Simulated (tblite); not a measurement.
## CH$_{3}$ClGeO: polarizability calculation

System: CH$_{3}$ClGeO.
Method: GFN1-xTB, R-SCC (tblite 0.8.0).

The geometry comes from this level: PBE0-D4/def2-TZVP.

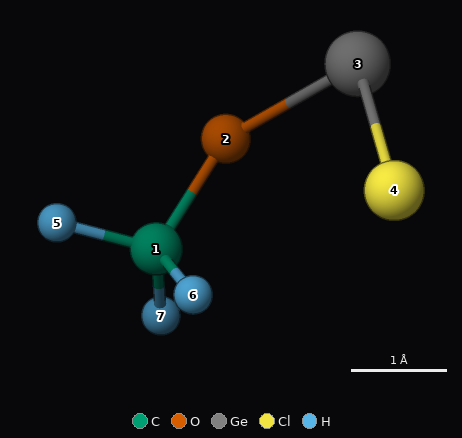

Fig. 1: The structure (ball-and-stick view, seen at a tilt; atoms are numbered from 1 in the order of the input). Sticks mark near contacts.

Input file (calc.py)
```python
import json
import numpy as np
from tblite.interface import Calculator
from tblite.library import ffi
from tblite.interface import symbols_to_numbers

symbols = list(map(str, np.loadtxt("start.xyz", skiprows=2, usecols=0, dtype=str, ndmin=1)))
numbers = np.array(symbols_to_numbers(symbols))
positions = np.loadtxt("start.xyz", skiprows=2, usecols=(1, 2, 3), ndmin=2) / 0.5291772

def dipole(field):
    xtb = Calculator("GFN1-xTB", numbers, positions, charge=0, uhf=0)
    xtb.set("verbosity", 0)
    xtb.set("accuracy", 0.01)
    xtb.add("electric-field", ffi.new("double[3]", list(field)))
    return xtb.singlepoint()

F = 0.001  # field step, atomic units
sp = dipole([0.0, 0.0, 0.0])
alpha = np.array([(dipole(F * v).get('dipole') - dipole(-F * v).get('dipole')) / (2 * F) for v in np.eye(3)])
print(f"E = {sp.get('energy'):.8f} Eh")
print("polarizability tensor (bohr^3)")
for row in alpha:
    print("".join(f"{v:12.4f}" for v in row))
w = np.linalg.eigvalsh((alpha + alpha.T) / 2)
print("principal values", np.round(w, 3), " isotropic %.3f" % w.mean())
out = {k: np.asarray(sp.get(k)).tolist() for k in ("energy", "gradient", "charges", "dipole", "orbital-energies", "orbital-occupations")}
out.update(symbols=symbols, positions=(positions * 0.529177210903).tolist(), alpha=alpha.tolist())
json.dump(out, open("results.json", "w"))
```

File start.xyz
```
7

C      0.468700     0.718500     0.017500
O      0.565100    -0.523300     0.678800
Ge    -0.402500    -1.994100     0.600000
Cl    -1.938300    -1.427200    -0.891800
H      0.355300     1.510300     0.762500
H     -0.378700     0.750900    -0.671800
H      1.391600     0.896800    -0.540700
```

Run as:
```bash
python calc.py
```

Log
```
E = -14.39391416 Eh
polarizability tensor (bohr^3)
     68.8036      2.0618      7.0672
      2.0625     58.4375      1.7805
      7.0672      1.7797     63.5240
principal values [57.865 58.725 74.174]  isotropic 63.588
```

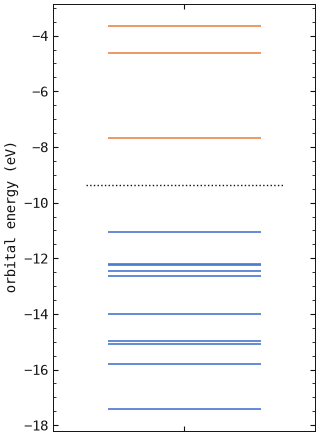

Fig. 2: Orbital energies near the frontier; the dotted line parts filled from empty levels, and levels within 0.02 eV of each other stand side by side. Highest filled −11.07 eV, lowest empty −7.67 eV, 3.40 eV apart.

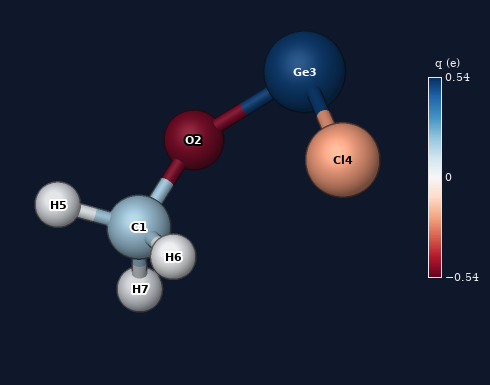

Fig. 3: Mulliken charges, as the colour of each atom (ball-and-stick view, seen at a tilt; atoms are numbered from 1 in the order of the input). By element: C +0.17, O −0.50, Ge +0.51, Cl −0.23 and H +0.01 e.

Key numbers

| quantity | value |
| --- | --- |
| outcome | converged |
| total energy | −14.393914 hartree |
| basis functions | 32 |
| largest force | 0.434 eV/Å |
| HOMO | −11.07 eV |
| LUMO | −7.67 eV |
| dipole moment | 1.34 D |
| hardware | 1 thread of Intel Xeon @ 2.50GHz (Skylake/Cascade Lake), 189 GiB of memory available, shared host |
| peak memory | 0.068 GiB |

Timing: the tblite run behind this (7 atoms in its input) took 0.39 s of wall time on one thread of Intel Xeon at 2.5 GHz (Skylake/Cascade Lake). The machine was shared, so the time is rough.
